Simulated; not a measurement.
CH₃ClMoO₃

Input

```
crystal:
  periodic: [false, false, false]
  atoms:
    - {symbol: C, position_ang: [-0.997878, -0.237143, -1.238156]}
    - {symbol: Cl, position_ang: [1.604791, 2.250169, 1.666674]}
    - {symbol: Mo, position_ang: [0.983826, 0.136565, 1.093568]}
    - {symbol: O, position_ang: [0.163490, 0.125299, -0.544416]}
    - {symbol: O, position_ang: [2.318277, -0.866771, 1.064223]}
    - {symbol: O, position_ang: [-0.071005, -0.468991, 2.236357]}
    - {symbol: H, position_ang: [-1.303273, 0.602280, -1.881770]}
    - {symbol: H, position_ang: [-1.818423, -0.474312, -0.541444]}
    - {symbol: H, position_ang: [-0.791305, -1.113496, -1.872137]}
basis:
  gaussian: {orbitals: def2-SVPD}
hamiltonian: {xc: {name: PBE0}}
output: {forces: true, orbitals: {seedname: orbitals}}
```

Launched as:

```sh
dft run input.yaml --threads 2 --pin off --max-ram 5220MiB --events-out events.jsonl --progress --plain --runs-dir runs
```

Geometry: PBE0-D4/def2-SVP; core potentials replace the inner electrons of Mo.

All numbers below come from isolated molecule in a Gaussian basis; Kohn-Sham density functional theory, functional PBE0.

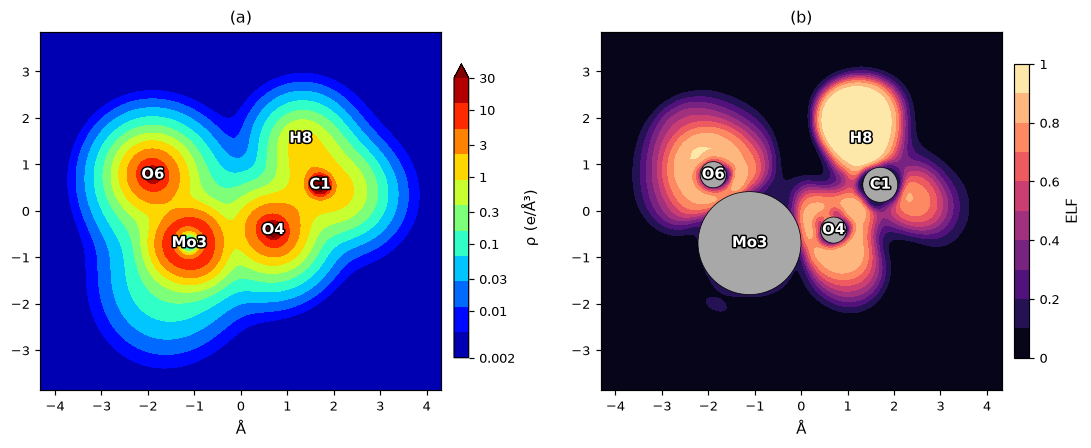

Figure 1. (a) electron density; (b) ELF on the plane of atoms C1, O4 and Mo3. Grey discs cover the atomic cores in the ELF map.

Q: Read the bonding off the picture.

A: The section cuts through C, Mo, O and H sites.
C–O (1.40 Å): ρ is about 2 e/Å³ halfway, with its minimum of 1.7 e/Å³ about 0.5 Å from C; the ELF peaks at about 0.90 between the atoms (a polar covalent bond).
Mo–O (1.67 Å): the density is about 2 e/Å³ at the midpoint; the ELF peaks at about 0.75 in the valence shell of O, 0.5 Å from its nucleus, and drops to about 0.40 between the two atoms.
C–H (1.10 Å): ρ at the midpoint is about 2 e/Å³; the ELF climbs to about 1 towards the hydrogen, as it does in any bond to H: a covalent bond by its length.
Mo–O (1.83 Å): ρ at the midpoint is about 1.2 e/Å³; the ELF peaks at about 0.80 in the valence shell of O, 0.5 Å from its nucleus, and drops to about 0.25 between the two atoms.

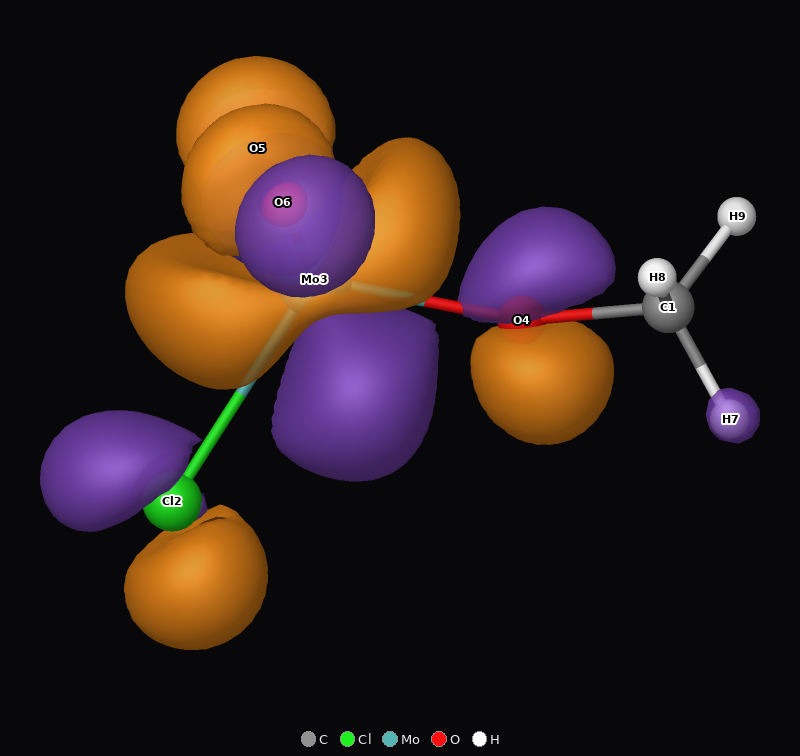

Figure 2. One frontier orbital at ±0.1 Å⁻³ᐟ² (orange and purple are the two phases), seen across its widest extent.

Q: Which orbital is it: HOMO or LUMO?

A: The LUMO, at −2.89 eV. Its weight (Hirshfeld) is mainly on Mo3 (about 60 %), O4 (about 10 %), Cl2 (about 10 %), O6 (about 10 %) and O5 (about 10 %).

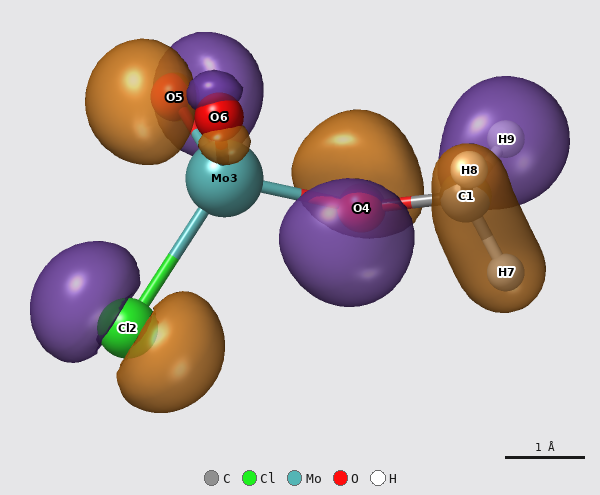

Figure 3. The HOMO at ±0.1 Å⁻³ᐟ² (orange and purple are the two phases), seen across its widest extent.

Q: What is the character of this orbital?

A: It lies mainly on O4 (about 35 %), O5 (about 20 %), Cl2 (about 15 %), C1 (about 10 %) and H9 (about 5 %); largely a combination of lone pairs on O4, O5 and Cl2. Its energy is −9.42 eV.

The run behind this (9 atoms in its input) took 7.2 s (wall time) on 2 threads of Intel Xeon Platinum 8259CL (Skylake/Cascade Lake). The host was shared, and the program was a development build.
